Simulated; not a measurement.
```json
{"atom": "Zr", "x (Å)": "0.9871", "y (Å)": "-0.0645", "z (Å)": "1.1973"}
{"atom": "F", "x (Å)": "0.7908", "y (Å)": "-0.7967", "z (Å)": "2.9914"}
{"atom": "F", "x (Å)": "2.8094", "y (Å)": "0.6059", "z (Å)": "1.2967"}
{"atom": "N", "x (Å)": "-1.2161", "y (Å)": "0.4535", "z (Å)": "1.0985"}
{"atom": "C", "x (Å)": "-2.5231", "y (Å)": "-0.0982", "z (Å)": "1.3422"}
{"atom": "C", "x (Å)": "-0.9985", "y (Å)": "1.7488", "z (Å)": "0.8375"}
{"atom": "C", "x (Å)": "-2.1078", "y (Å)": "2.7512", "z (Å)": "0.6481"}
{"atom": "N", "x (Å)": "0.3106", "y (Å)": "2.0387", "z (Å)": "0.7863"}
{"atom": "C", "x (Å)": "0.8547", "y (Å)": "3.3210", "z (Å)": "0.4195"}
{"atom": "H", "x (Å)": "-3.0033", "y (Å)": "0.3089", "z (Å)": "2.2646"}
{"atom": "H", "x (Å)": "-2.4400", "y (Å)": "-1.1949", "z (Å)": "1.4763"}
{"atom": "H", "x (Å)": "-3.2340", "y (Å)": "0.0768", "z (Å)": "0.4992"}
{"atom": "H", "x (Å)": "-2.5914", "y (Å)": "2.9665", "z (Å)": "1.6251"}
{"atom": "H", "x (Å)": "-2.8959", "y (Å)": "2.3425", "z (Å)": "-0.0162"}
{"atom": "H", "x (Å)": "-1.7410", "y (Å)": "3.7042", "z (Å)": "0.2263"}
{"atom": "H", "x (Å)": "1.9578", "y (Å)": "3.2765", "z (Å)": "0.5053"}
{"atom": "H", "x (Å)": "0.5072", "y (Å)": "4.1485", "z (Å)": "1.0811"}
{"atom": "H", "x (Å)": "0.6168", "y (Å)": "3.6153", "z (Å)": "-0.6313"}
{"atom": "N", "x (Å)": "0.9160", "y (Å)": "-2.1210", "z (Å)": "0.3570"}
{"atom": "C", "x (Å)": "0.8276", "y (Å)": "-3.4883", "z (Å)": "0.8051"}
{"atom": "C", "x (Å)": "0.9233", "y (Å)": "-1.7418", "z (Å)": "-0.9361"}
{"atom": "C", "x (Å)": "0.9021", "y (Å)": "-2.7024", "z (Å)": "-2.0958"}
{"atom": "N", "x (Å)": "0.9778", "y (Å)": "-0.4159", "z (Å)": "-1.0618"}
{"atom": "C", "x (Å)": "1.0422", "y (Å)": "0.2736", "z (Å)": "-2.3228"}
{"atom": "H", "x (Å)": "-0.1090", "y (Å)": "-3.9966", "z (Å)": "0.4729"}
{"atom": "H", "x (Å)": "0.8309", "y (Å)": "-3.5023", "z (Å)": "1.9122"}
{"atom": "H", "x (Å)": "1.6843", "y (Å)": "-4.1146", "z (Å)": "0.4627"}
{"atom": "H", "x (Å)": "0.3568", "y (Å)": "-2.2755", "z (Å)": "-2.9593"}
{"atom": "H", "x (Å)": "0.4426", "y (Å)": "-3.6691", "z (Å)": "-1.8194"}
{"atom": "H", "x (Å)": "1.9412", "y (Å)": "-2.9066", "z (Å)": "-2.4313"}
{"atom": "H", "x (Å)": "0.9811", "y (Å)": "1.3651", "z (Å)": "-2.1445"}
{"atom": "H", "x (Å)": "0.2057", "y (Å)": "0.0069", "z (Å)": "-3.0126"}
{"atom": "H", "x (Å)": "1.9942", "y (Å)": "0.0846", "z (Å)": "-2.8744"}
```

Geometry: PBE-D4/def2-SVP; core potentials replace the inner electrons of Zr; not at a stationary point (largest force 0.8 eV/Å).

Theory: RKS PBE0-D4/def2-TZVP.

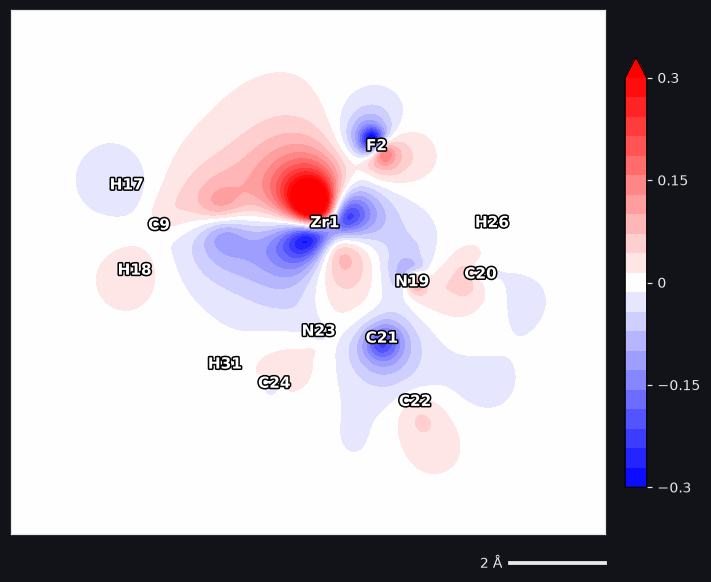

C8H18F2N4Zr (cis-ZrF2(amdMe)2). One frontier orbital on the plane of atoms N23, C24 and H31 (values in Å⁻³ᐟ²; the overall sign is arbitrary).

Which orbital is it: HOMO or LUMO?

The LUMO, at −0.87 eV. By Hirshfeld shares it lies mainly on Zr1 (about 45 %), C21 (about 10 %) and C6 (about 10 %).

Cost: the PBE0-D4/def2-TZVP single point behind this (33 atoms in its input) took 5.5 s of wall time on one NVIDIA H100 GPU, with 2 threads of AMD EPYC 7R13. Command: `dft run in.yaml --threads 2 --pin off --events-out ev --progress --plain --max-ram 22528MiB --backend cuda --devices 0, --max-vram 18GiB`. The host and GPU were shared with other jobs. The program was a development build.
